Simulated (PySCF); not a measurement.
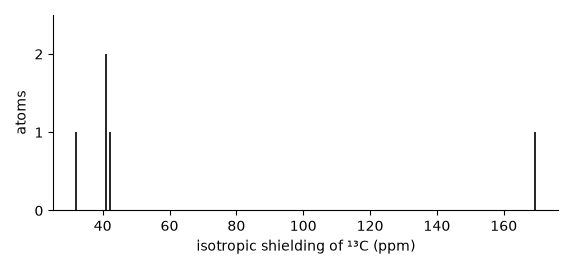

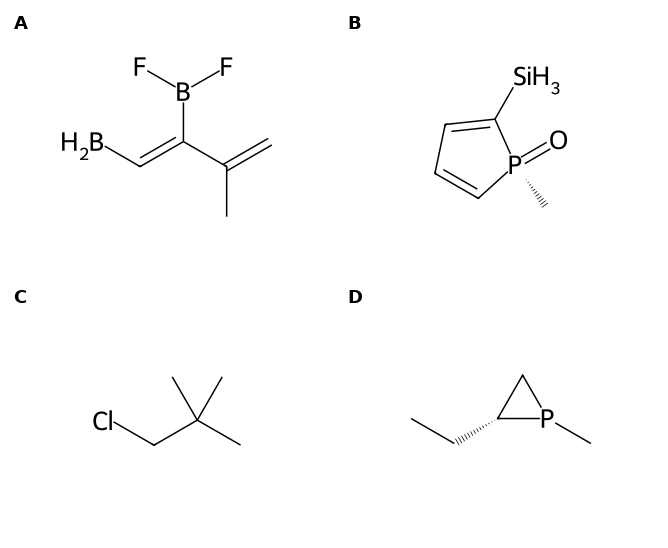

The sticks are computed shieldings of one of the molecules, for one fixed geometry (GFN2-xTB) with near-equal lines merged to their mean. Low shielding means a high chemical shift. Method: GIAO PBE0/pcSseg-1 NMR shielding, non-relativistic, gas phase (PySCF 2.14.0).

Match the spectrum to a structure.

B, `C[P@]1(=O)C=CC=C1[SiH3]`. Its 5 C atoms give lines at 32.1, 41.1 (2 atoms), 42.1, 169.5 ppm.

The geometry is semi-empirical. Around P, Si such bond lengths and angles can be off by a tenth of an ångström or more and by several degrees, and values that hang on the shape move with them.

Cost: 4 timed runs behind this (PBE0/pcSseg-1 NMR shielding; inputs of 17 atoms) took 42 to 71 s of wall time each, on one thread of AMD EPYC 7B13 (where recorded). Some hosts were shared, so the times are rough.
